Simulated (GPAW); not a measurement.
# rock-salt (TiN)₁₋ₓ(TiC)ₓ at x = 1: the Ti K absorption edge

Aim: the Ti K edge in rock-salt (TiN)₁₋ₓ(TiC)ₓ at x = 1, one member of a composition series.

Method: X-ray absorption from dipole matrix elements to empty bands, plane-wave PAW PBE, in GPAW 26.7.0.

## 1. Starting point

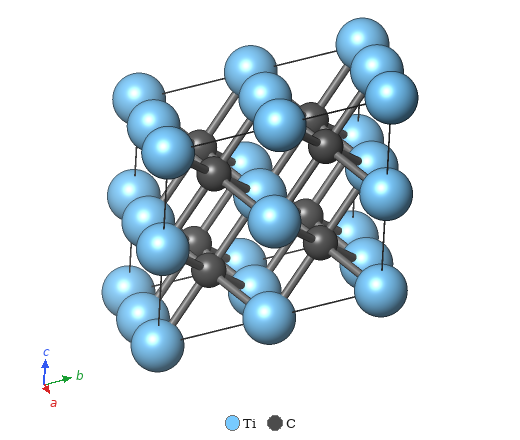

The cell as given, slightly off an axis (titanium blue, carbon dark grey). Bonds to atoms that aren't drawn are left out. Some periodic images of atoms are drawn too.

Coordinates:

```cif
data_structure
_symmetry_space_group_name_H-M 'P 1'
_symmetry_Int_Tables_number 1
_cell_length_a 6.1207
_cell_length_b 6.1207
_cell_length_c 6.1207
_cell_angle_alpha 60.000
_cell_angle_beta 60.000
_cell_angle_gamma 60.000
_cell_volume 162.14
loop_
_atom_site_label
_atom_site_type_symbol
_atom_site_fract_x
_atom_site_fract_y
_atom_site_fract_z
_atom_site_occupancy
Ti1 Ti 0.00000 0.00000 0.00000 1
C2 C 0.75000 0.25000 0.25000 1
Ti3 Ti 0.00000 0.00000 0.50000 1
C4 C 0.75000 0.25000 0.75000 1
Ti5 Ti 0.00000 0.50000 0.00000 1
C6 C 0.75000 0.75000 0.25000 1
Ti7 Ti 0.00000 0.50000 0.50000 1
C8 C 0.75000 0.75000 0.75000 1
Ti9 Ti 0.50000 0.00000 0.00000 1
C10 C 0.25000 0.25000 0.25000 1
Ti11 Ti 0.50000 0.00000 0.50000 1
C12 C 0.25000 0.25000 0.75000 1
Ti13 Ti 0.50000 0.50000 0.00000 1
C14 C 0.25000 0.75000 0.25000 1
Ti15 Ti 0.50000 0.50000 0.50000 1
C16 C 0.25000 0.75000 0.75000 1
```

## 2. The field without a hole

The ground state comes first: it tells whether the system has a gap, which decides how the excited electron is treated.

Input file scf.py:

```python
import numpy as np
from ase import Atoms
from ase.parallel import parprint, paropen
from gpaw import GPAW, PW, FermiDirac, Mixer, MixerDif, setup_paths
from gpaw.test import gen
setup_paths.insert(0, '.')
gen('Ti', name='nch1s', xcname='PBE', corehole=(1, 0, 0), write_xml=True)
from gpaw.mpi import world
world.barrier()

atoms = Atoms('TiCTiCTiCTiCTiCTiCTiCTiC',
    cell=[[0, 4.328, 4.328],
     [4.328, 0, 4.328],
     [4.328, 4.328, 0]],
    scaled_positions=[[0, 0, 0],
     [0.75, 0.25, 0.25],
     [0, 0, 0.5],
     [0.75, 0.25, 0.75],
     [0, 0.5, 0],
     [0.75, 0.75, 0.25],
     [1, 0.5, 0.5],
     [0.75, 0.75, 0.75],
     [0.5, 0, 0],
     [0.25, 0.25, 0.25],
     [0.5, 1, 0.5],
     [0.25, 0.25, 0.75],
     [0.5, 0.5, 0],
     [0.25, 0.75, 0.25],
     [0.5, 0.5, 0.5],
     [0.25, 0.75, 0.75]],
    pbc=True)
atoms.calc = calc = GPAW(legacy_gpaw=True, mode=PW(500, force_complex_dtype=True), xc='PBE', setups={0: 'nch1s'},
    kpts={'size': (5, 5, 5), 'gamma': True}, occupations=FermiDirac(0.05),
    charge=0, mixer=Mixer(0.1, 5, 50), maxiter=150,
    convergence={'density': 0.0001, 'eigenstates': 1e-6}, txt='scf.txt')
energy = atoms.get_potential_energy() + calc.get_reference_energy()
ef = calc.get_fermi_level()
out = dict(energy=energy, fermi=ef, forces=atoms.get_forces().tolist())
parprint(f'all-electron energy {energy:.4f} eV, Fermi level {ef:.4f} eV')
ev = np.array([[calc.get_eigenvalues(k, s) for k in range(len(calc.get_ibz_k_points()))] for s in range(calc.get_number_of_spins())])
out['homo'], out['lumo'], out['counts'] = ev[ev < ef].max(), ev[ev > ef].min(), sorted(set((ev < ef).sum((0, 2)).tolist()))
out['filled'] = (ev[:, 0] < ef).sum(1).tolist()
import json
with paropen('out.json', 'w') as f:
    json.dump(out, f)
```

Launch:

```sh
$ OMP_NUM_THREADS=1 mpirun -n 4 gpaw python scf.py
```

Numbers of over 12 decimals in the logs are rounded to 6 here.

What it wrote:

```text
Input parameters:
  convergence: {density: 0.0001,
                eigenstates: 1e-06}
  kpts: {gamma: True,
         size: (5, 5, 5)}
  maxiter: 150
  mixer: {backend: pulay,
          beta: 0.1,
          method: separate,
          nmaxold: 5,
          weight: 50}
  mode: {ecut: 500.0,
         force_complex_dtype: True,
         name: pw}
  occupations: {fixmagmom: False,
                name: fermi-dirac,
                width: 0.05}
  setups: {0: nch1s}
  xc: PBE

Initialize ...

[... PAW data sets ...]

Reference energy: -194013.139645  # eV

Spin-paired calculation

[... convergence settings ...]
Symmetries present (total): 48
  [... symmetry matrices ...]

125 k-points: 5 x 5 x 5 Monkhorst-Pack grid
10 k-points in the irreducible part of the Brillouin zone
       k-points in crystal coordinates                weights
   0:     0.00000000    0.00000000    0.00000000          1/125
   1:     0.20000000    0.20000000    0.00000000          6/125
   2:     0.20000000    0.20000000    0.20000000          8/125
   3:     0.40000000    0.20000000   -0.20000000         24/125
   4:     0.40000000    0.20000000    0.20000000         12/125
   5:     0.40000000    0.40000000   -0.40000000         24/125
   6:     0.40000000    0.40000000   -0.20000000         12/125
   7:     0.40000000    0.40000000    0.00000000          6/125
   8:     0.40000000    0.40000000    0.20000000         24/125
   9:     0.40000000    0.40000000    0.40000000          8/125

Wave functions: Plane wave expansion
  Cutoff energy: 500.000 eV
  Number of coefficients (min, max): 4083, 4125
  Pulay-stress correction: 0.000000 eV/Ang^3 (de/decut=0.000000)
  Using FFTW library
  Wavefunction extrapolation:
    Improved wavefunction reuse through dual PAW basis

Occupation numbers: Fermi-Dirac:
  width: 0.0500  # eV

Eigensolver
   Davidson(niter=2)

Densities:
  Coarse grid: 32*32*32 grid
  Fine grid: 64*64*64 grid
  Total Charge: 0.000000

Density mixing:
  Method: separate
  Backend: pulay
  Linear mixing parameter: 0.1
  old densities: 5
  Width of damping distribution: 1.1
  Damping of long wavelength oscillations: 50

[... Hamiltonian set-up ...]
Number of atoms: 16
Number of atomic orbitals: 136
Number of bands in calculation: 81
Number of valence electrons: 128
Bands to converge: occupied

... initialized

Initializing position-dependent things.

Density initialized from atomic densities
Creating initial wave functions:
  81 bands from LCAO basis set

                      Ti   C
                    C     Ti
                      C

               C    Ti    C
              Ti   C
                    C
        Ti    C

            Ti
              Ti
       Ti

Atomic positions and initial magnetic moments

Positions:
   0 Ti     0.000000    0.000000    0.000000    ( 0.0000,  0.0000,  0.0000)
   1 C      2.164000    4.328000    4.328000    ( 0.0000,  0.0000,  0.0000)
   2 Ti     2.164000    2.164000    0.000000    ( 0.0000,  0.0000,  0.0000)
   3 C      4.328000    6.492000    4.328000    ( 0.0000,  0.0000,  0.0000)
   4 Ti     2.164000    0.000000    2.164000    ( 0.0000,  0.0000,  0.0000)
   5 C      4.328000    4.328000    6.492000    ( 0.0000,  0.0000,  0.0000)
   6 Ti     4.328000    6.492000    6.492000    ( 0.0000,  0.0000,  0.0000)
[...]
13 C      4.328000    2.164000    4.328000    ( 0.0000,  0.0000,  0.0000)
  14 Ti     4.328000    4.328000    4.328000    ( 0.0000,  0.0000,  0.0000)
  15 C      6.492000    4.328000    4.328000    ( 0.0000,  0.0000,  0.0000)

Unit cell:
           periodic     x           y           z      points  spacing
  1. axis:    yes    0.000000    4.328000    4.328000    32     0.1562
  2. axis:    yes    4.328000    0.000000    4.328000    32     0.1562
  3. axis:    yes    4.328000    4.328000    0.000000    32     0.1562

  Lengths:   6.120716   6.120716   6.120716
  Angles:   60.000000  60.000000  60.000000

Effective grid spacing dv^(1/3) = 0.1704

iter:   1  -158.183180
iter:   2  -145.731857   -0.29  -0.89
iter:   3  -138.751603   +0.53  -1.04
iter:   4  -139.745439   -0.22  -1.61
iter:   5  -140.704319   -0.44  -1.60
iter:   6  -140.029412   -1.63  -1.57
iter:   7  -140.197309   -1.99  -2.10
iter:   8  -140.133744   -2.71  -1.96
iter:   9  -139.961270   -1.85  -2.01
iter:  10  -139.967262   -1.48  -2.34
iter:  11  -139.963328c  -2.74  -2.81
iter:  12  -139.990422c  -2.40  -3.25
iter:  13  -140.007834c  -2.61  -2.47
iter:  14  -139.970871c  -3.10  -2.35
iter:  15  -139.961091c  -2.47  -2.61
iter:  16  -139.963909c  -2.78  -3.08
iter:  17  -139.964752c  -3.84  -3.21
[...]
iter:  24  -139.963832c  -4.21  -4.03c
[...]
iter:  27  -139.963954c  -4.87  -4.36c
[...]
iter:  29  -139.963914c  -5.85  -3.74
iter:  30  -139.963937c  -5.72  -3.84
iter:  31  -139.963890c  -5.04  -3.75
iter:  32  -139.963929c  -4.92  -4.43c
iter:  33  -139.963898c  -6.64c -4.17c

Converged after 33 iterations.

Dipole moment: (-0.000000, -0.000000, -0.000000) |e|*Ang

Energy contributions relative to reference atoms: (reference = -194013.139645)

Kinetic:       +133.423293
Potential:     -142.292453
External:        +0.000000
XC:            -131.464857
Entropy (-ST):   -0.019048
Local:           +0.379644
SIC:             +0.000000
--------------------------
Free energy:   -139.973422
Extrapolated:  -139.963898

Showing only first 2 kpts
 Kpt  Band  Eigenvalues  Occupancy
  0    62     10.18877    1.71486
  0    63     10.18877    1.71486
  0    64     10.93335    0.00000
  0    65     10.93335    0.00000

  1    62     10.03721    1.98408
  1    63     10.38017    0.23141
  1    64     10.38018    0.23135
  1    65     10.65632    0.00104

Fermi level: 10.27848

No gap
No difference between direct/indirect transitions

Forces in eV/Ang:
  0 Ti    0.00000    0.00000    0.00000
  1 C     0.00000    0.00000    0.00000
  2 Ti   -0.00000    0.00000   -0.00000
  3 C     0.00000   -0.00000    0.00000
  4 Ti    0.00000    0.00000   -0.00000
  5 C     0.00000   -0.00000   -0.00000
  6 Ti    0.00000    0.00000    0.00000
[...]
13 C    -0.00000    0.00000    0.00000
 14 Ti   -0.00000    0.00000    0.00000
 15 C    -0.00000   -0.00000   -0.00000
Scalar-relativistic atomic PBE calculation for Ti (Titanium, Z=22)
Core hole in 1s state (1s occupation: 2.0)
600 radial gridpoints.
|------------------------------------------------|
|------------------------------------------------|
[... the atom generator's iteration count ...]

Energy contributions:
-------------------------
Kinetic:     +860.511654
XC:           -41.917692
Potential:  -1672.060769
-------------------------
Total:       -853.466807

state      eigenvalue         ekin         rmax
-----------------------------------------------
1s^2.0 :  -178.884102   236.117456        0.046
2s^2.0 :   -19.728922    40.906723        0.269
2p^6.0 :   -16.326572    39.665249        0.220
3s^2.0 :    -2.301366     8.380954        0.869
3p^6.0 :    -1.428160     7.112963        0.902
3d^2.0 :    -0.156485     3.683416        0.981
4s^2.0 :    -0.164137     0.832643        2.921
4p^0.0 :    -0.053893     0.437167        3.813
-----------------------------------------------
(units: Bohr and Hartree)

Generating PAW setup
Kinetic energy of the core from tauc = 796.397006
Cutoffs:
rc(s)=2.400
rc(p)=2.000
rc(d)=2.000
rc(vbar)=1.800
rc(comp)=2.300
rc(nct)=2.400

Kinetic energy of the core states: 792.039849
Charge: 0.0
Core electrons: 10.0
Valence electrons: 12.0
Pseudo-core charge: 0.000001
Shape function alpha=1.890
Pseudo-electron charge 6.356241
state    eigenvalue         norm
--------------------------------
3s(2) :    -2.301366     0.296262
4s(2) :    -0.164137     0.992018
3p(6) :    -1.428160     0.433832
4p(0) :    -0.053893     0.982293
3d(2) :    -0.156485     0.588344
*d    :     0.843515
--------------------------------

Diagonalizing with gridspacing h=0.050

state   all-electron     PAW
-------------------------------
3s:      -2.301366    -2.301666
3p:      -1.428160    -1.428851
3d:      -0.156485    -0.156983
*f:                    0.063889
-------------------------------
all-electron energy -194153.1035 eV, Fermi level 10.2785 eV
```

Wall time 65 s (4 MPI ranks of Arm Neoverse V1, shared host); peak memory 0.26 GiB.

The mesh shows no gap, so the system is treated as a metal and the core electron is put at the Fermi level (neutral cell).

## 3. Reference energy of the cell

The photon energy needs a difference of total energies, so the cell and mesh of the coming hole run are first run without a hole.

scf.py, as its differences from that of step 2:

```diff
@@ -20,3 +20,3 @@
      [0.75, 0.75, 0.25],
-     [1, 0.5, 0.5],
+     [0, 0.5, 0.5],
      [0.75, 0.75, 0.75],
@@ -24,3 +24,3 @@
      [0.25, 0.25, 0.25],
-     [0.5, 1, 0.5],
+     [0.5, 0, 0.5],
      [0.25, 0.25, 0.75],
@@ -32,3 +32,3 @@
 atoms.calc = calc = GPAW(legacy_gpaw=True, mode=PW(500, force_complex_dtype=True), xc='PBE', setups={0: 'nch1s'},
-    kpts={'size': (5, 5, 5), 'gamma': True}, occupations=FermiDirac(0.05),
+    kpts={'size': (5, 5, 5), 'gamma': True}, occupations=FermiDirac(0.1),
     charge=0, mixer=Mixer(0.1, 5, 50), maxiter=150,
```

What it wrote:

```text
Input parameters:
  convergence: {density: 0.0001,
                eigenstates: 1e-06}
  kpts: {gamma: True,
         size: (5, 5, 5)}
  maxiter: 150
  mixer: {backend: pulay,
          beta: 0.1,
          method: separate,
          nmaxold: 5,
          weight: 50}
  mode: {ecut: 500.0,
         force_complex_dtype: True,
         name: pw}
  occupations: {fixmagmom: False,
                name: fermi-dirac,
[...]
4s(2) :    -0.164137     0.992018
3p(6) :    -1.428160     0.433832
4p(0) :    -0.053893     0.982293
3d(2) :    -0.156485     0.588344
*d    :     0.843515
--------------------------------

Diagonalizing with gridspacing h=0.050

state   all-electron     PAW
-------------------------------
3s:      -2.301366    -2.301666
3p:      -1.428160    -1.428851
3d:      -0.156485    -0.156983
*f:                    0.063889
-------------------------------
all-electron energy -194153.1016 eV, Fermi level 10.2492 eV
[key lines of the parts left out:]
Converged after 25 iterations.
Dipole moment: (0.000000, 0.000000, 0.000000) |e|*Ang
Free energy:   -140.003307
Fermi level: 10.24919
```

The job ended after 50 s (4 MPI ranks; peak memory 0.27 GiB).

Reference energy: -194153.102 eV with the cores included.

(Continued in part 2 of 2.)

[Banner, clock and machine lines of the logs are left out without a mark of their own.]

[Logs are printed without paths, hosts, clocks, repeated set-up lines and the standing remarks that a program may print on its own settings, such as how far it seeks lower states.]

[Hosts, paths, dates, database ids (printed as entryN), source tags and the programs' standing remarks are cut or masked in the printed files.]

[Lists of maxima count a maximum above −3 eV only where it reaches 4 % of the highest in the window and stands out from its surroundings by 2 % of it (1.5 % where it reaches 55 %); shoulders and weaker maxima are passed over, and of the rest the first, up to two pre-edge ones and the few strongest are named.]
